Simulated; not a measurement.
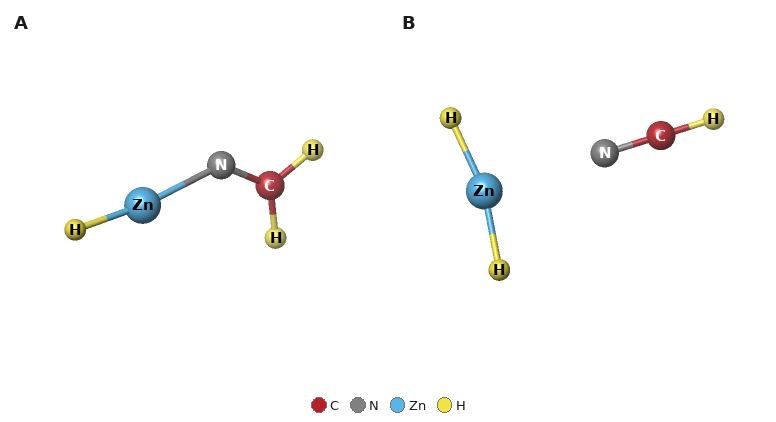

2 stationary structures of one formula. Geometries: PBE0-D4/def2-TZVP. Electronic energies: RHF-CCSD(T) (frozen core) with 3s3p of Cu, Zn/def2-TZVPP, without zero-point energy. No frequency run is at hand to confirm each as a minimum.

Question: Which structure is the most stable?

Answer: A is lowest (Cs); B lies 39.1 kJ/mol above it.

Give E(B) − E(A) in kJ/mol at these levels too: r2SCAN-D4/def2-TZVPP; ωB97M-V/def2-TZVPP; PBE0-D4/def2-TZVPP; PBE0-D4/def2-TZVP; B3LYP-D4/def2-TZVPP; RHF-CCSD(T) (frozen core) with 3s3p of Cu, Zn/def2-TZVPP; PBE-D4/def2-TZVPP.

```csv
level,E(B) − E(A) (kJ/mol)
r2SCAN-D4/def2-TZVPP,+60.6
ωB97M-V/def2-TZVPP,+46.0
PBE0-D4/def2-TZVPP,+67.3
PBE0-D4/def2-TZVP,+66.9
B3LYP-D4/def2-TZVPP,+53.4
"RHF-CCSD(T) (frozen core) with 3s3p of Cu, Zn/def2-TZVPP",+39.1
PBE-D4/def2-TZVPP,+66.0
```

Cost: 14 timed runs behind this (inputs of 6 atoms) needed 1.2 to 30 s of wall time each (median 2.4 s), on 2 threads of Intel Xeon at 2.6 GHz. The hosts were shared, and the program was a development build.
